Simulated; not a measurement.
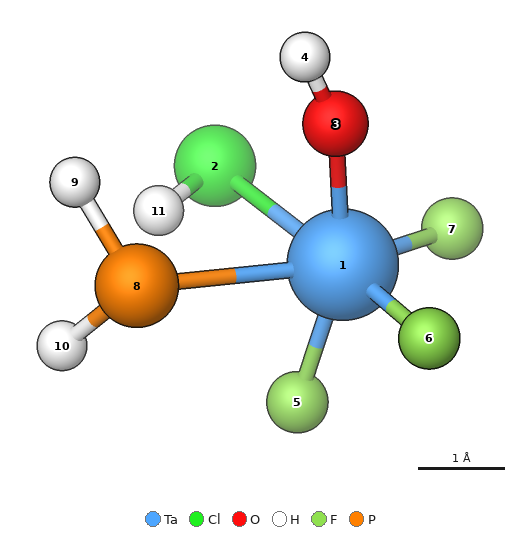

*The structure as given in the input (ball-and-stick view, seen at a tilt; atoms are numbered from 1 in the order of the input). Sticks mark near contacts.*

**Molecular dynamics of TaPH₄ClOF₃ (part 1 of 5)**

TaPH₄ClOF₃, computed with RKS PBE0-D4/def2-SVP.

It belongs to a series of runs on one base structure; here: dynamics from the highest image of the converged band. Figures and captions count atoms from 1; the log counts them from 0 in places.

### Input file
```yaml
crystal:
  periodic: [false, false, false]
  atoms:
    - { symbol: Ta, position_ang: [-0.141837, 0.271092, 0.140945] }
    - { symbol: Cl, position_ang: [2.47022, -0.639338, 0.363203] }
    - { symbol: O, position_ang: [-0.400543, -0.359897, 1.881524] }
    - { symbol: H, position_ang: [-0.297123, -0.471182, 2.827808] }
    - { symbol: F, position_ang: [0.551214, 1.245759, -1.319719] }
    - { symbol: F, position_ang: [-1.868321, 0.900173, -0.115505] }
    - { symbol: F, position_ang: [-0.177684, -1.367775, -0.765202] }
    - { symbol: P, position_ang: [1.005199, 2.248933, 1.371286] }
    - { symbol: H, position_ang: [1.64239, 1.913403, 2.595283] }
    - { symbol: H, position_ang: [2.115014, 2.795105, 0.677865] }
    - { symbol: H, position_ang: [2.149473, 0.626124, 0.86441] }
basis:
  gaussian: { orbitals: def2-SVP }
hamiltonian:
  xc: pbe0
  dispersion: d4
md:
  timestep: 0.5
  n_steps: 200
  ensemble: nve
  temperature: 300.0
  initial_velocities: maxwell_boltzmann
  seed: 3534
```

Machine: 4 threads of Intel Xeon @ 2.60GHz (Ice Lake), 24 GiB of memory available, shared host.

Run as:
```bash
dft run input.yaml --threads 4 --pin off --max-ram 5120MiB --backend cpu --events-out ev --progress --plain --runs-dir out
```

### The program's output
```
Engine: dft, x86_64-unknown-linux-gnu
Functional definition: PBE0
  parameter a = 0.25
  parameter kappa = 0.804
  parameter beta = 0.06672455060314922
  exchange = (1 - a)*pbe_x(kappa = kappa, mu = beta*pi^2/3) + a*exact_x
  correlation = pbe_c(beta = beta)
1469 factors; integrals over basis functions are off by at most 2.7e-4 eV
mean field evaluation 1: about -33590.6006 eV, gradient 7.4e1 eV
mean field evaluation 2: about -33530.7333 eV, gradient 2.0e2 eV
mean field evaluation 4: about -33599.8831 eV, gradient 1.3e1 eV
mean field evaluation 8: about -33600.2495 eV, gradient 3.5e-1 eV
mean field evaluation 16: about -33600.2497 eV, gradient 2.7e-4 eV
mean field -33600.24974969 eV, -1234.7864032340 hartree, gradient 7.2e-5 eV, S^2 0.000000; 0 other end points of the search recorded, 0 dependent functions left out
the calculation of the forces begins
reference -33600.24979805 eV, -1234.7864050110 hartree; 42, 42 occupied and 102, 102 virtual orbitals, 1469 factors
md step     0: t =     0.00 fs  T =   300.0 K  F+E_penalty+E_count = -33600.51296999 eV  E_kin = 0.349002 eV  conserved = -33600.16396799 eV  (31 SCF iters)
these checks for a lower state are left out or cut short: starts, cluster_reference, orbital_swaps, neighbouring_geometries, increment
1469 factors; integrals over basis functions are off by at most 2.7e-4 eV
mean field -33600.24432603 eV, -1234.7862039182 hartree, gradient 2.5e-5 eV, S^2 0.000000; 0 other end points of the search recorded, 0 dependent functions left out
the calculation of the forces begins
reference -33600.24437443 eV, -1234.7862056968 hartree; 42, 42 occupied and 102, 102 virtual orbitals, 1469 factors
md step     1: t =     0.50 fs  T =   295.6 K  F+E_penalty+E_count = -33600.50774685 eV  E_kin = 0.343831 eV  conserved = -33600.16391597 eV  (33 SCF iters, 3 dispersion substeps)
[... from here on the SCF iterations and repeated set-up lines of each step are left out, up to the last step ...]
md step     2: t =     1.00 fs  T =   283.2 K  F+E_penalty+E_count = -33600.49312521 eV  E_kin = 0.329444 eV  conserved = -33600.16368076 eV  (33 SCF iters, 3 dispersion substeps)
md step     3: t =     1.50 fs  T =   266.1 K  F+E_penalty+E_count = -33600.47292976 eV  E_kin = 0.309585 eV  conserved = -33600.16334470 eV  (33 SCF iters, 3 dispersion substeps)
md step     4: t =     2.00 fs  T =   248.8 K  F+E_penalty+E_count = -33600.45248711 eV  E_kin = 0.289446 eV  conserved = -33600.16304079 eV  (34 SCF iters, 3 dispersion substeps)
md step     5: t =     2.50 fs  T =   235.3 K  F+E_penalty+E_count = -33600.43658169 eV  E_kin = 0.273701 eV  conserved = -33600.16288073 eV  (33 SCF iters, 3 dispersion substeps)
md step     6: t =     3.00 fs  T =   227.7 K  F+E_penalty+E_count = -33600.42775197 eV  E_kin = 0.264855 eV  conserved = -33600.16289698 eV  (32 SCF iters, 3 dispersion substeps)
md step     7: t =     3.50 fs  T =   225.8 K  F+E_penalty+E_count = -33600.42578201 eV  E_kin = 0.262739 eV  conserved = -33600.16304329 eV  (33 SCF iters, 3 dispersion substeps)
md step     8: t =     4.00 fs  T =   227.9 K  F+E_penalty+E_count = -33600.42840472 eV  E_kin = 0.265168 eV  conserved = -33600.16323655 eV  (34 SCF iters, 3 dispersion substeps)
md step     9: t =     4.50 fs  T =   231.4 K  F+E_penalty+E_count = -33600.43257330 eV  E_kin = 0.269168 eV  conserved = -33600.16340505 eV  (33 SCF iters, 3 dispersion substeps)
md step    10: t =     5.00 fs  T =   233.9 K  F+E_penalty+E_count = -33600.43558341 eV  E_kin = 0.272073 eV  conserved = -33600.16350995 eV  (34 SCF iters, 3 dispersion substeps)
md step    11: t =     5.50 fs  T =   233.9 K  F+E_penalty+E_count = -33600.43568160 eV  E_kin = 0.272134 eV  conserved = -33600.16354786 eV  (34 SCF iters, 3 dispersion substeps)
md step    12: t =     6.00 fs  T =   230.9 K  F+E_penalty+E_count = -33600.43212969 eV  E_kin = 0.268591 eV  conserved = -33600.16353907 eV  (35 SCF iters, 3 dispersion substeps)
md step    13: t =     6.50 fs  T =   224.7 K  F+E_penalty+E_count = -33600.42490481 eV  E_kin = 0.261394 eV  conserved = -33600.16351100 eV  (34 SCF iters, 3 dispersion substeps)
md step    14: t =     7.00 fs  T =   215.6 K  F+E_penalty+E_count = -33600.41429562 eV  E_kin = 0.250814 eV  conserved = -33600.16348185 eV  (35 SCF iters, 3 dispersion substeps)
md step    15: t =     7.50 fs  T =   203.9 K  F+E_penalty+E_count = -33600.40065156 eV  E_kin = 0.237203 eV  conserved = -33600.16344838 eV  (35 SCF iters, 3 dispersion substeps)
md step    16: t =     8.00 fs  T =   190.0 K  F+E_penalty+E_count = -33600.38445682 eV  E_kin = 0.221070 eV  conserved = -33600.16338654 eV  (34 SCF iters, 3 dispersion substeps)
md step    17: t =     8.50 fs  T =   174.9 K  F+E_penalty+E_count = -33600.36671098 eV  E_kin = 0.203444 eV  conserved = -33600.16326687 eV  (35 SCF iters, 3 dispersion substeps)
md step    18: t =     9.00 fs  T =   160.1 K  F+E_penalty+E_count = -33600.34935434 eV  E_kin = 0.186270 eV  conserved = -33600.16308475 eV  (33 SCF iters, 3 dispersion substeps)
md step    19: t =     9.50 fs  T =   148.2 K  F+E_penalty+E_count = -33600.33528355 eV  E_kin = 0.172397 eV  conserved = -33600.16288616 eV  (34 SCF iters, 3 dispersion substeps)
md step    20: t =    10.00 fs  T =   141.7 K  F+E_penalty+E_count = -33600.32760329 eV  E_kin = 0.164845 eV  conserved = -33600.16275877 eV  (35 SCF iters, 3 dispersion substeps)
md step    21: t =    10.50 fs  T =   142.3 K  F+E_penalty+E_count = -33600.32827415 eV  E_kin = 0.165494 eV  conserved = -33600.16278054 eV  (34 SCF iters, 3 dispersion substeps)
md step    22: t =    11.00 fs  T =   149.5 K  F+E_penalty+E_count = -33600.33693504 eV  E_kin = 0.173973 eV  conserved = -33600.16296187 eV  (34 SCF iters, 3 dispersion substeps)
md step    23: t =    11.50 fs  T =   161.2 K  F+E_penalty+E_count = -33600.35076014 eV  E_kin = 0.187527 eV  conserved = -33600.16323323 eV  (34 SCF iters, 3 dispersion substeps)
md step    24: t =    12.00 fs  T =   173.7 K  F+E_penalty+E_count = -33600.36552025 eV  E_kin = 0.202028 eV  conserved = -33600.16349193 eV  (34 SCF iters, 3 dispersion substeps)
md step    25: t =    12.50 fs  T =   183.5 K  F+E_penalty+E_count = -33600.37716375 eV  E_kin = 0.213501 eV  conserved = -33600.16366225 eV  (35 SCF iters, 3 dispersion substeps)
md step    26: t =    13.00 fs  T =   188.5 K  F+E_penalty+E_count = -33600.38302596 eV  E_kin = 0.219307 eV  conserved = -33600.16371920 eV  (35 SCF iters, 3 dispersion substeps)
md step    27: t =    13.50 fs  T =   187.9 K  F+E_penalty+E_count = -33600.38226449 eV  E_kin = 0.218589 eV  conserved = -33600.16367571 eV  (35 SCF iters, 3 dispersion substeps)
md step    28: t =    14.00 fs  T =   182.3 K  F+E_penalty+E_count = -33600.37567540 eV  E_kin = 0.212116 eV  conserved = -33600.16355955 eV  (35 SCF iters, 3 dispersion substeps)
md step    29: t =    14.50 fs  T =   173.5 K  F+E_penalty+E_count = -33600.36523613 eV  E_kin = 0.201835 eV  conserved = -33600.16340077 eV  (35 SCF iters, 3 dispersion substeps)
md step    30: t =    15.00 fs  T =   163.6 K  F+E_penalty+E_count = -33600.35358747 eV  E_kin = 0.190356 eV  conserved = -33600.16323152 eV  (35 SCF iters, 3 dispersion substeps)
md step    31: t =    15.50 fs  T =   155.1 K  F+E_penalty+E_count = -33600.34348741 eV  E_kin = 0.180399 eV  conserved = -33600.16308810 eV  (33 SCF iters, 3 dispersion substeps)
md step    32: t =    16.00 fs  T =   149.8 K  F+E_penalty+E_count = -33600.33723848 eV  E_kin = 0.174235 eV  conserved = -33600.16300330 eV  (34 SCF iters, 3 dispersion substeps)
md step    33: t =    16.50 fs  T =   148.9 K  F+E_penalty+E_count = -33600.33620914 eV  E_kin = 0.173219 eV  conserved = -33600.16298997 eV  (34 SCF iters, 3 dispersion substeps)
md step    34: t =    17.00 fs  T =   152.7 K  F+E_penalty+E_count = -33600.34066079 eV  E_kin = 0.177627 eV  conserved = -33600.16303427 eV  (33 SCF iters, 3 dispersion substeps)
md step    35: t =    17.50 fs  T =   160.6 K  F+E_penalty+E_count = -33600.34995329 eV  E_kin = 0.186842 eV  conserved = -33600.16311089 eV  (33 SCF iters, 3 dispersion substeps)
md step    36: t =    18.00 fs  T =   171.6 K  F+E_penalty+E_count = -33600.36289398 eV  E_kin = 0.199684 eV  conserved = -33600.16320999 eV  (34 SCF iters, 3 dispersion substeps)
md step    37: t =    18.50 fs  T =   184.4 K  F+E_penalty+E_count = -33600.37785975 eV  E_kin = 0.214517 eV  conserved = -33600.16334231 eV  (33 SCF iters, 3 dispersion substeps)
md step    38: t =    19.00 fs  T =   197.0 K  F+E_penalty+E_count = -33600.39264500 eV  E_kin = 0.229135 eV  conserved = -33600.16351037 eV  (32 SCF iters, 3 dispersion substeps)
md step    39: t =    19.50 fs  T =   207.0 K  F+E_penalty+E_count = -33600.40447269 eV  E_kin = 0.240797 eV  conserved = -33600.16367558 eV  (34 SCF iters, 3 dispersion substeps)
md step    40: t =    20.00 fs  T =   212.2 K  F+E_penalty+E_count = -33600.41062055 eV  E_kin = 0.246853 eV  conserved = -33600.16376741 eV  (34 SCF iters, 3 dispersion substeps)
md step    41: t =    20.50 fs  T =   211.3 K  F+E_penalty+E_count = -33600.40951117 eV  E_kin = 0.245780 eV  conserved = -33600.16373079 eV  (34 SCF iters, 3 dispersion substeps)
md step    42: t =    21.00 fs  T =   204.6 K  F+E_penalty+E_count = -33600.40157275 eV  E_kin = 0.238008 eV  conserved = -33600.16356439 eV  (34 SCF iters, 3 dispersion substeps)
md step    43: t =    21.50 fs  T =   194.2 K  F+E_penalty+E_count = -33600.38928789 eV  E_kin = 0.225968 eV  conserved = -33600.16332034 eV  (35 SCF iters, 3 dispersion substeps)
md step    44: t =    22.00 fs  T =   183.4 K  F+E_penalty+E_count = -33600.37640714 eV  E_kin = 0.213332 eV  conserved = -33600.16307532 eV  (35 SCF iters, 3 dispersion substeps)
md step    45: t =    22.50 fs  T =   175.2 K  F+E_penalty+E_count = -33600.36674824 eV  E_kin = 0.203848 eV  conserved = -33600.16289990 eV  (34 SCF iters, 3 dispersion substeps)
md step    46: t =    23.00 fs  T =   172.1 K  F+E_penalty+E_count = -33600.36307077 eV  E_kin = 0.200233 eV  conserved = -33600.16283749 eV  (35 SCF iters, 3 dispersion substeps)
md step    47: t =    23.50 fs  T =   174.9 K  F+E_penalty+E_count = -33600.36636265 eV  E_kin = 0.203465 eV  conserved = -33600.16289792 eV  (34 SCF iters, 3 dispersion substeps)
md step    48: t =    24.00 fs  T =   182.8 K  F+E_penalty+E_count = -33600.37567660 eV  E_kin = 0.212621 eV  conserved = -33600.16305609 eV  (34 SCF iters, 3 dispersion substeps)
md step    49: t =    24.50 fs  T =   193.6 K  F+E_penalty+E_count = -33600.38853047 eV  E_kin = 0.225271 eV  conserved = -33600.16325903 eV  (35 SCF iters, 3 dispersion substeps)
md step    50: t =    25.00 fs  T =   204.9 K  F+E_penalty+E_count = -33600.40175823 eV  E_kin = 0.238318 eV  conserved = -33600.16344053 eV  (35 SCF iters, 3 dispersion substeps)
md step    51: t =    25.50 fs  T =   214.0 K  F+E_penalty+E_count = -33600.41255058 eV  E_kin = 0.249002 eV  conserved = -33600.16354827 eV  (35 SCF iters, 3 dispersion substeps)
md step    52: t =    26.00 fs  T =   219.8 K  F+E_penalty+E_count = -33600.41925973 eV  E_kin = 0.255688 eV  conserved = -33600.16357167 eV  (35 SCF iters, 3 dispersion substeps)
md step    53: t =    26.50 fs  T =   221.8 K  F+E_penalty+E_count = -33600.42155356 eV  E_kin = 0.258005 eV  conserved = -33600.16354813 eV  (35 SCF iters, 3 dispersion substeps)
md step    54: t =    27.00 fs  T =   220.3 K  F+E_penalty+E_count = -33600.41985490 eV  E_kin = 0.256326 eV  conserved = -33600.16352879 eV  (34 SCF iters, 3 dispersion substeps)
md step    55: t =    27.50 fs  T =   215.8 K  F+E_penalty+E_count = -33600.41457744 eV  E_kin = 0.251050 eV  conserved = -33600.16352741 eV  (35 SCF iters, 3 dispersion substeps)
md step    56: t =    28.00 fs  T =   208.4 K  F+E_penalty+E_count = -33600.40591175 eV  E_kin = 0.242410 eV  conserved = -33600.16350207 eV  (34 SCF iters, 3 dispersion substeps)
md step    57: t =    28.50 fs  T =   198.6 K  F+E_penalty+E_count = -33600.39442027 eV  E_kin = 0.231024 eV  conserved = -33600.16339624 eV  (33 SCF iters, 3 dispersion substeps)
md step    58: t =    29.00 fs  T =   187.9 K  F+E_penalty+E_count = -33600.38184794 eV  E_kin = 0.218648 eV  conserved = -33600.16319998 eV  (34 SCF iters, 3 dispersion substeps)
md step    59: t =    29.50 fs  T =   179.0 K  F+E_penalty+E_count = -33600.37125461 eV  E_kin = 0.208280 eV  conserved = -33600.16297438 eV  (34 SCF iters, 3 dispersion substeps)
md step    60: t =    30.00 fs  T =   174.8 K  F+E_penalty+E_count = -33600.36612094 eV  E_kin = 0.203307 eV  conserved = -33600.16281409 eV  (35 SCF iters, 3 dispersion substeps)
md step    61: t =    30.50 fs  T =   177.2 K  F+E_penalty+E_count = -33600.36892345 eV  E_kin = 0.206131 eV  conserved = -33600.16279273 eV  (34 SCF iters, 3 dispersion substeps)
md step    62: t =    31.00 fs  T =   186.6 K  F+E_penalty+E_count = -33600.38000939 eV  E_kin = 0.217084 eV  conserved = -33600.16292531 eV  (35 SCF iters, 3 dispersion substeps)
md step    63: t =    31.50 fs  T =   201.3 K  F+E_penalty+E_count = -33600.39733621 eV  E_kin = 0.234168 eV  conserved = -33600.16316864 eV  (35 SCF iters, 3 dispersion substeps)
md step    64: t =    32.00 fs  T =   218.0 K  F+E_penalty+E_count = -33600.41709569 eV  E_kin = 0.253648 eV  conserved = -33600.16344809 eV  (35 SCF iters, 3 dispersion substeps)
md step    65: t =    32.50 fs  T =   233.1 K  F+E_penalty+E_count = -33600.43486439 eV  E_kin = 0.271180 eV  conserved = -33600.16368430 eV  (34 SCF iters, 3 dispersion substeps)
md step    66: t =    33.00 fs  T =   243.3 K  F+E_penalty+E_count = -33600.44687204 eV  E_kin = 0.283061 eV  conserved = -33600.16381082 eV  (35 SCF iters, 3 dispersion substeps)
md step    67: t =    33.50 fs  T =   247.0 K  F+E_penalty+E_count = -33600.45108288 eV  E_kin = 0.287296 eV  conserved = -33600.16378705 eV  (35 SCF iters, 3 dispersion substeps)
md step    68: t =    34.00 fs  T =   244.3 K  F+E_penalty+E_count = -33600.44784212 eV  E_kin = 0.284225 eV  conserved = -33600.16361702 eV  (35 SCF iters, 3 dispersion substeps)
md step    69: t =    34.50 fs  T =   237.6 K  F+E_penalty+E_count = -33600.43980741 eV  E_kin = 0.276446 eV  conserved = -33600.16336130 eV  (35 SCF iters, 3 dispersion substeps)
md step    70: t =    35.00 fs  T =   230.3 K  F+E_penalty+E_count = -33600.43099537 eV  E_kin = 0.267872 eV  conserved = -33600.16312335 eV  (35 SCF iters, 3 dispersion substeps)
md step    71: t =    35.50 fs  T =   225.4 K  F+E_penalty+E_count = -33600.42518384 eV  E_kin = 0.262185 eV  conserved = -33600.16299924 eV  (35 SCF iters, 3 dispersion substeps)
md step    72: t =    36.00 fs  T =   224.7 K  F+E_penalty+E_count = -33600.42444311 eV  E_kin = 0.261423 eV  conserved = -33600.16301994 eV  (35 SCF iters, 3 dispersion substeps)
md step    73: t =    36.50 fs  T =   228.2 K  F+E_penalty+E_count = -33600.42865209 eV  E_kin = 0.265517 eV  conserved = -33600.16313525 eV  (34 SCF iters, 3 dispersion substeps)
md step    74: t =    37.00 fs  T =   234.6 K  F+E_penalty+E_count = -33600.43621849 eV  E_kin = 0.272959 eV  conserved = -33600.16325914 eV  (34 SCF iters, 3 dispersion substeps)
md step    75: t =    37.50 fs  T =   242.4 K  F+E_penalty+E_count = -33600.44536397 eV  E_kin = 0.282034 eV  conserved = -33600.16333004 eV  (33 SCF iters, 3 dispersion substeps)
md step    76: t =    38.00 fs  T =   250.8 K  F+E_penalty+E_count = -33600.45507749 eV  E_kin = 0.291739 eV  conserved = -33600.16333859 eV  (33 SCF iters, 3 dispersion substeps)
md step    77: t =    38.50 fs  T =   259.6 K  F+E_penalty+E_count = -33600.46528193 eV  E_kin = 0.301964 eV  conserved = -33600.16331772 eV  (31 SCF iters, 3 dispersion substeps)
md step    78: t =    39.00 fs  T =   269.1 K  F+E_penalty+E_count = -33600.47635184 eV  E_kin = 0.313040 eV  conserved = -33600.16331178 eV  (35 SCF iters, 3 dispersion substeps)
md step    79: t =    39.50 fs  T =   279.4 K  F+E_penalty+E_count = -33600.48843036 eV  E_kin = 0.325079 eV  conserved = -33600.16335125 eV  (35 SCF iters, 3 dispersion substeps)
md step    80: t =    40.00 fs  T =   290.1 K  F+E_penalty+E_count = -33600.50095540 eV  E_kin = 0.337518 eV  conserved = -33600.16343759 eV  (35 SCF iters, 3 dispersion substeps)
md step    81: t =    40.50 fs  T =   300.1 K  F+E_penalty+E_count = -33600.51263638 eV  E_kin = 0.349097 eV  conserved = -33600.16353960 eV  (35 SCF iters, 3 dispersion substeps)
md step    82: t =    41.00 fs  T =   308.0 K  F+E_penalty+E_count = -33600.52193641 eV  E_kin = 0.358334 eV  conserved = -33600.16360286 eV  (35 SCF iters, 3 dispersion substeps)
md step    83: t =    41.50 fs  T =   313.2 K  F+E_penalty+E_count = -33600.52792005 eV  E_kin = 0.364350 eV  conserved = -33600.16357012 eV  (34 SCF iters, 3 dispersion substeps)
md step    84: t =    42.00 fs  T =   316.1 K  F+E_penalty+E_count = -33600.53112689 eV  E_kin = 0.367713 eV  conserved = -33600.16341398 eV  (35 SCF iters, 3 dispersion substeps)
md step    85: t =    42.50 fs  T =   318.7 K  F+E_penalty+E_count = -33600.53396211 eV  E_kin = 0.370792 eV  conserved = -33600.16316963 eV  (35 SCF iters, 3 dispersion substeps)
md step    86: t =    43.00 fs  T =   324.2 K  F+E_penalty+E_count = -33600.54013209 eV  E_kin = 0.377193 eV  conserved = -33600.16293955 eV  (35 SCF iters, 3 dispersion substeps)
md step    87: t =    43.50 fs  T =   335.4 K  F+E_penalty+E_count = -33600.55307889 eV  E_kin = 0.390229 eV  conserved = -33600.16285038 eV  (35 SCF iters, 3 dispersion substeps)
md step    88: t =    44.00 fs  T =   353.4 K  F+E_penalty+E_count = -33600.57408064 eV  E_kin = 0.411106 eV  conserved = -33600.16297457 eV  (35 SCF iters, 3 dispersion substeps)
md step    89: t =    44.50 fs  T =   376.4 K  F+E_penalty+E_count = -33600.60117888 eV  E_kin = 0.437905 eV  conserved = -33600.16327391 eV  (35 SCF iters, 3 dispersion substeps)
md step    90: t =    45.00 fs  T =   400.7 K  F+E_penalty+E_count = -33600.62975691 eV  E_kin = 0.466140 eV  conserved = -33600.16361696 eV  (35 SCF iters, 3 dispersion substeps)
md step    91: t =    45.50 fs  T =   421.8 K  F+E_penalty+E_count = -33600.65451590 eV  E_kin = 0.490658 eV  conserved = -33600.16385806 eV  (35 SCF iters, 3 dispersion substeps)
md step    92: t =    46.00 fs  T =   436.5 K  F+E_penalty+E_count = -33600.67168457 eV  E_kin = 0.507769 eV  conserved = -33600.16391603 eV  (35 SCF iters, 3 dispersion substeps)
md step    93: t =    46.50 fs  T =   444.0 K  F+E_penalty+E_count = -33600.68030477 eV  E_kin = 0.516509 eV  conserved = -33600.16379531 eV  (35 SCF iters, 3 dispersion substeps)
md step    94: t =    47.00 fs  T =   445.8 K  F+E_penalty+E_count = -33600.68220718 eV  E_kin = 0.518645 eV  conserved = -33600.16356169 eV  (35 SCF iters, 3 dispersion substeps)
md step    95: t =    47.50 fs  T =   445.0 K  F+E_penalty+E_count = -33600.68102254 eV  E_kin = 0.517721 eV  conserved = -33600.16330137 eV  (32 SCF iters, 3 dispersion substeps)
md step    96: t =    48.00 fs  T =   445.1 K  F+E_penalty+E_count = -33600.68085891 eV  E_kin = 0.517775 eV  conserved = -33600.16308421 eV  (33 SCF iters, 3 dispersion substeps)
md step    97: t =    48.50 fs  T =   448.9 K  F+E_penalty+E_count = -33600.68518171 eV  E_kin = 0.522232 eV  conserved = -33600.16294985 eV  (33 SCF iters, 3 dispersion substeps)
md step    98: t =    49.00 fs  T =   458.4 K  F+E_penalty+E_count = -33600.69617402 eV  E_kin = 0.533272 eV  conserved = -33600.16290177 eV  (33 SCF iters, 3 dispersion substeps)
md step    99: t =    49.50 fs  T =   474.3 K  F+E_penalty+E_count = -33600.71466964 eV  E_kin = 0.551757 eV  conserved = -33600.16291291 eV  (33 SCF iters, 3 dispersion substeps)
md step   100: t =    50.00 fs  T =   496.5 K  F+E_penalty+E_count = -33600.74058025 eV  E_kin = 0.577642 eV  conserved = -33600.16293808 eV  (34 SCF iters, 3 dispersion substeps)
md step   101: t =    50.50 fs  T =   524.9 K  F+E_penalty+E_count = -33600.77358532 eV  E_kin = 0.610644 eV  conserved = -33600.16294106 eV  (33 SCF iters, 3 dispersion substeps)
md step   102: t =    51.00 fs  T =   559.4 K  F+E_penalty+E_count = -33600.81367349 eV  E_kin = 0.650750 eV  conserved = -33600.16292338 eV  (34 SCF iters, 3 dispersion substeps)
```

The PBE0-D4/def2-SVP dynamics run behind this (11 atoms in its input) took 11 min of wall time on 4 threads of Intel Xeon at 2.6 GHz (Ice Lake). The machine was shared, and the program was a development build.
